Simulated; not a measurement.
# ZrS₂ on MoTe₂: where the band edges lie

One sheet of ZrS₂ on one of MoTe₂, each strained by 0.96 % to share one cell. The atoms are relaxed. Colours show on which sheet each state lies. Calculated with the PBE functional (a plane-wave cutoff of 420 eV and 12 × 12 × 1 k-points). Zero is the highest filled state on the path.

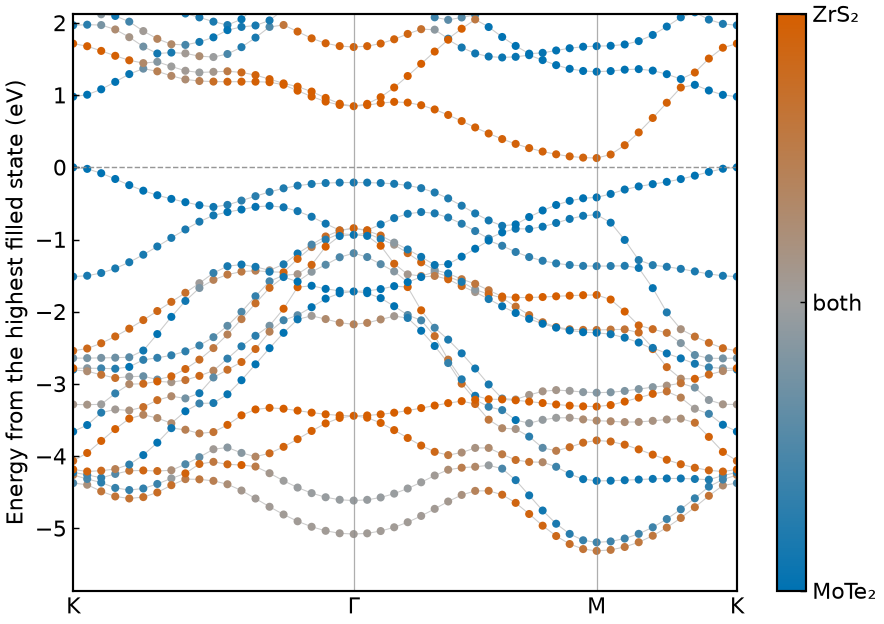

The highest filled state on the path, at K, lies mostly on MoTe₂; the lowest empty one, at M, lies mostly on ZrS₂. The gap between them is 0.13 eV. The edges lie on different sheets, which makes the line-up type II. The functional's gap error differs between the two materials, which can move close edges past each other. In this stacking the facing S and Te atoms sit right on top of each other, which isn't how such sheets settle by themselves. Spin–orbit coupling is left out; a second run with it takes the gap on the mesh from 0.13 to 0.06 eV.

Measured cost: 24 s on 4 threads of Arm Neoverse V1, shared host (SCF, states at listed k-points, fields at the nuclei and DOS, PBE, ZrTe2MoS2, 6 atoms, k-mesh 12×12×1, cutoff 420 eV).
